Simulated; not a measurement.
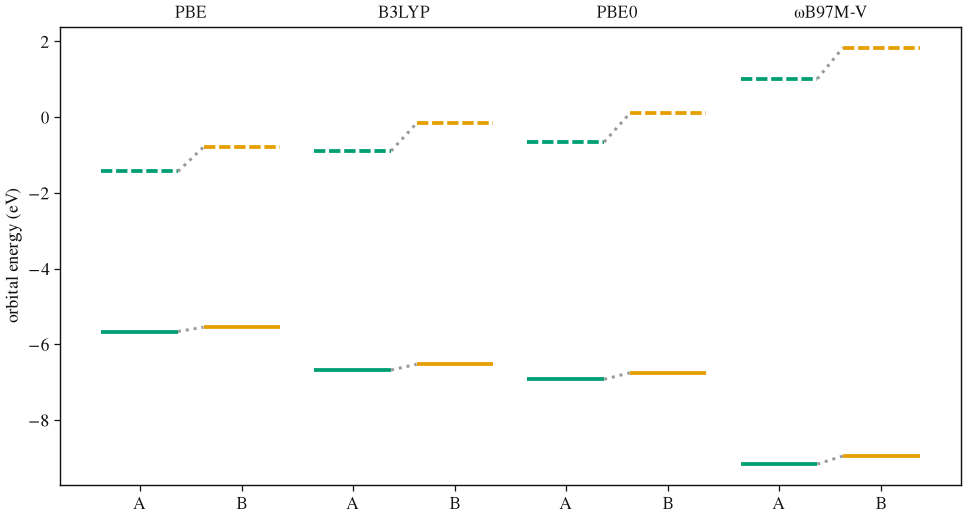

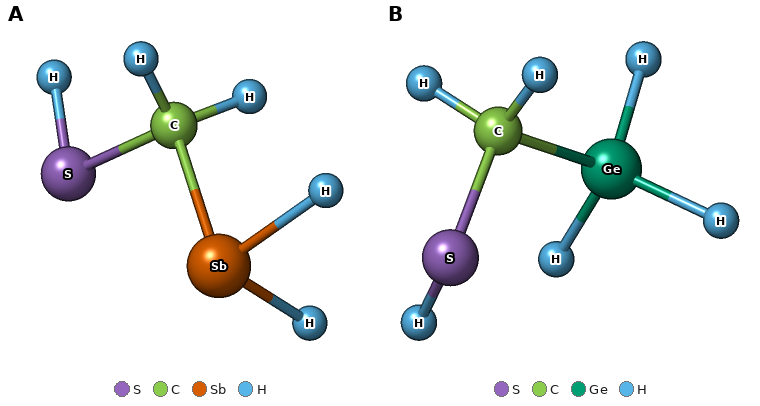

One change: A, CH₅SSb (SMILES S[CH2][SbH2]), becomes B, CH₆GeS (SMILES S[CH2][GeH3]). SbH₂ on C is replaced by GeH₃. HOMO (solid) and LUMO (dashed) computed in def2-TZVPP at PBE0-D4/def2-TZVP geometries, both minima by their frequencies, gas phase. Empty levels above zero depend strongly on the basis.

What does the change do to HOMO and LUMO?

Answer. PBE: the HOMO rises by 0.11 eV, the LUMO rises by 0.65 eV, and the separation goes from 4.23 to 4.76 eV. B3LYP: the HOMO rises by 0.15 eV, the LUMO rises by 0.73 eV, and the separation goes from 5.79 to 6.37 eV. PBE0: the HOMO rises by 0.17 eV, the LUMO rises by 0.76 eV, and the separation goes from 6.27 to 6.85 eV. ωB97M-V: the HOMO rises by 0.22 eV, the LUMO rises by 0.83 eV, and the separation goes from 10.17 to 10.79 eV.

Do the functionals agree on the effect?

Answer. They agree on the direction for both levels; the HOMO shift lies between 0.11 and 0.22 eV and the LUMO shift between 0.65 and 0.83 eV, while the separations themselves differ by up to 6.0 eV between functionals.

Known limits of this run: core potentials past krypton; spin-orbit coupling is left out, and with Sb it can shift these values.
